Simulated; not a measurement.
# CH4AlBSn: what the fields show

| atom | x (Å) | y (Å) | z (Å) |
| --- | --- | --- | --- |
| C | -2.1271 | 0.2233 | -1.4750 |
| Al | -1.7275 | -2.4300 | 0.6197 |
| B | -1.7547 | -1.0840 | -1.0790 |
| Sn | -2.7068 | 0.2576 | 0.5765 |
| H | -1.2594 | -2.1581 | -1.4381 |
| H | -2.1716 | 0.9505 | -2.2839 |
| H | -2.8248 | -3.5802 | 0.5930 |
| H | -0.3025 | -2.6498 | 1.2894 |

Geometry: r2SCAN-D4/def2-SVP; core potentials replace the inner electrons of Sn.

Method: isolated molecule in a Gaussian basis; Kohn-Sham density functional theory, functional PBE0.

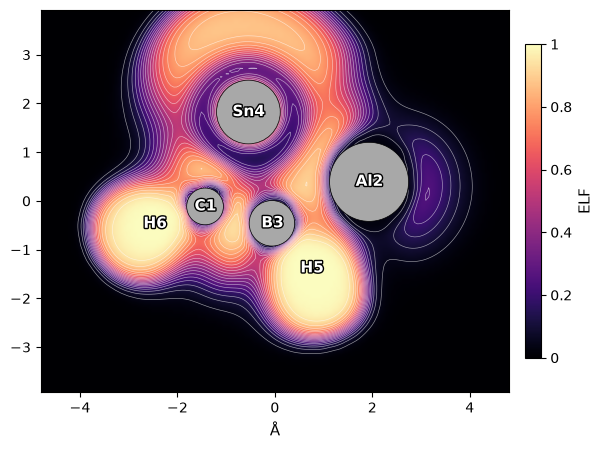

Figure 1. ELF on the plane of atoms Sn4, C1 and H6. Grey discs cover the atomic cores.

Question: What does the map show?

Answer: The section cuts through C, Al, B, Sn and H sites. C–B (1.42 Å): the ELF peaks at about 0.90 between the atoms: a covalent bond. C–Sn (2.13 Å): the ELF peaks at about 0.80 in the valence shell of C, 0.7 Å from its nucleus, and drops to about 0.20 between the two atoms. Al–B (2.17 Å): the ELF peaks at about 0.85 between the atoms, as expected for a shared electron pair. Sn–B (2.33 Å): the ELF is about 0.25 at the midpoint. C–H (1.09 Å): the ELF climbs to about 1 towards the hydrogen, as it does in any bond to H (an ordinary covalent bond to hydrogen).

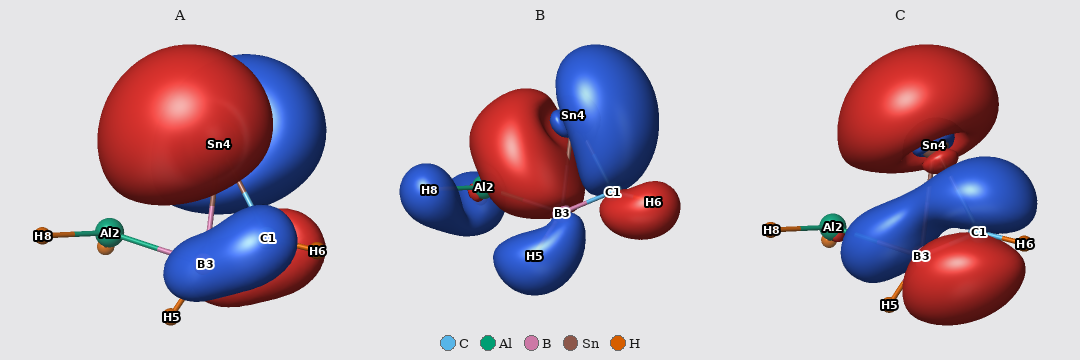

Figure 2. Three frontier orbitals at ±0.08 Å⁻³ᐟ² (blue and red are the two phases), in no order.

Question: Order the three orbitals by energy and name them.

Answer: C is the HOMO−1 (−7.28 eV). By Hirshfeld shares it lies mainly on Sn4 (about 45 %), C1 (about 30 %) and B3 (about 15 %). B is the HOMO (−6.98 eV). By Hirshfeld shares it lies mainly on Sn4 (about 40 %), Al2 (about 20 %), B3 (about 15 %) and C1 (about 10 %). A is the LUMO (−2.28 eV). Its weight (Hirshfeld) is mainly on Sn4 (about 75 %), C1 (about 10 %) and B3 (about 5 %).

Question: What is the HOMO–LUMO gap?

Answer: 4.70 eV between the orbital energies.

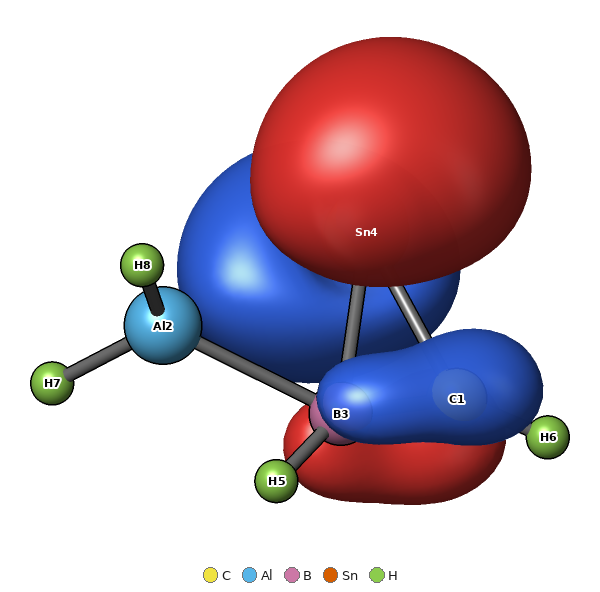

Figure 3. The LUMO at ±0.1 Å⁻³ᐟ² (blue and red are the two phases), seen at a tilt.

Question: Describe this orbital and give its energy.

Answer: By Hirshfeld shares it lies mainly on Sn4 (about 75 %), C1 (about 10 %) and B3 (about 5 %). Its energy is −2.28 eV.

Cost: the run behind this (8 atoms in its input) took 30 s of wall time on one thread of AMD EPYC (Zen 3). The command was `dft run input.yaml --threads 1 --pin off --max-ram 2610MiB --events-out events.jsonl --progress --plain --runs-dir runs`. The host was shared with other jobs. The program was a development build.
